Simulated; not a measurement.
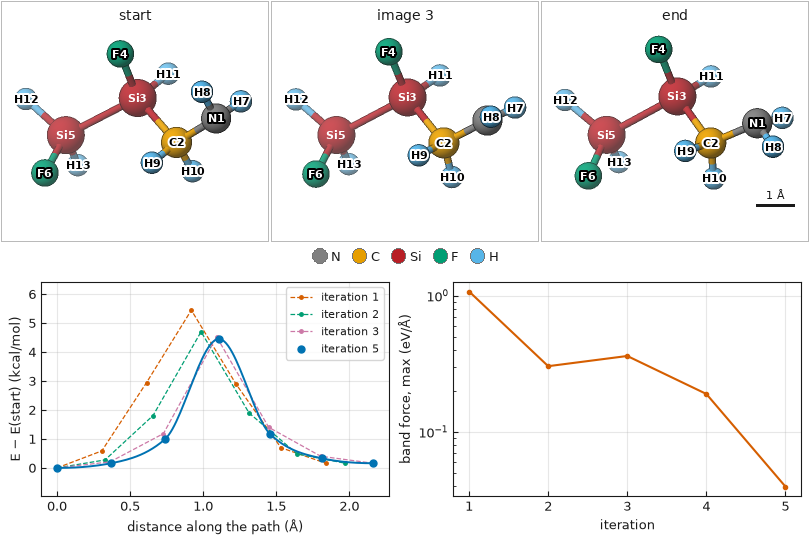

A nudged-elastic-band calculation for CH7F2NSi2. Images are numbered from 0 (start) to 6 (end). The plot follows the band through its iterations. Style: ball-and-stick. Shown at a tilt.

Method: RKS BHLYP-D4/def2-SVP. Run with 5 movable images; climbing image; force threshold 0.05 eV/Å; iteration limit 60; starting path by image-dependent pair potential.

Judge this run.

The result is final at these settings. The band converged in 5 iterations. The largest component of the band force went from 1.1 to 0.04 eV/Å. The climbing image converged on the top of the path. Its vibrational analysis gives one imaginary mode (655i cm⁻¹), as a transition state must have. The first iteration put the highest image at 5.45 kcal/mol. The energy climbs by 4.45 kcal/mol to image 3 and then falls by 4.29 kcal/mol, so the end point sits at +0.16 kcal/mol.

Wall time of the runs: BHLYP-D4/def2-SVP path search (13 atoms), 2 min; BHLYP-D4/def2-SVP vibrational analysis, 3.2 min. They ran on 2 threads of Arm Neoverse V2. This isn't a like-for-like benchmark. The hosts were shared, and the program was a development build.
